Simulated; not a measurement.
```cif
data_structure
_symmetry_space_group_name_H-M 'P 1'
_symmetry_Int_Tables_number 1
_cell_length_a 4.9170
_cell_length_b 4.9170
_cell_length_c 9.1997
_cell_angle_alpha 90.000
_cell_angle_beta 90.000
_cell_angle_gamma 90.000
_cell_volume 222.42
loop_
_atom_site_label
_atom_site_type_symbol
_atom_site_fract_x
_atom_site_fract_y
_atom_site_fract_z
_atom_site_occupancy
Na1 Na 0.50000 0.00000 0.25344 1
Na2 Na 0.00000 0.50000 0.74656 1
Sr1 Sr 0.50000 0.00000 0.67369 1
Sr2 Sr 0.00000 0.50000 0.32631 1
Sc1 Sc 0.00000 0.00000 0.00000 1
Sc2 Sc 0.50000 0.50000 0.00000 1
```

Space group P4/nmm; started from the LaSF_129 prototype, which need not be the ambient phase.

Level of theory: DFT PBE, scalar-relativistic, plane waves, PAW.

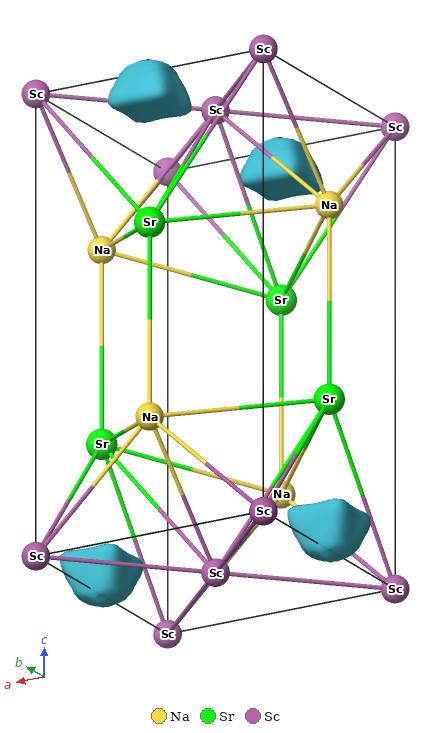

NaSrSc. Isosurface of the ELF at 0.65 (cyan), seen at an oblique angle. Only the valence region is drawn (cores and ρ < 0.01 e/Å³ removed). Sticks mark near contacts.

Question: Identify the bonds, lone pairs and shells in this picture.

Answer: The ELF exceeds this value in two pockets between the atoms, centred on no nucleus (multi-centre or interstitial), counted in one cell of 6 atoms. Any copies at cell faces, edges or corners count once.

Values along some short contacts:
Na–Sc (3.39 Å): the ELF is about 0.35 at the midpoint. Sc–Sc (3.48 Å): the ELF is about 0.30 at the midpoint: no localised pair shows between them.

Timing: the PBE cell relaxation behind this (6 atoms in its input) needed 1.8 min of wall time on one thread of Arm Neoverse V1, with a peak memory of 0.6 GiB. Launch command: `dft run input.yaml --threads 1 --pin off --max-ram 2560MiB --backend cpu --events-out ev --progress --plain --runs-dir out`. The host was shared, so the time is rough. The program was a development build.
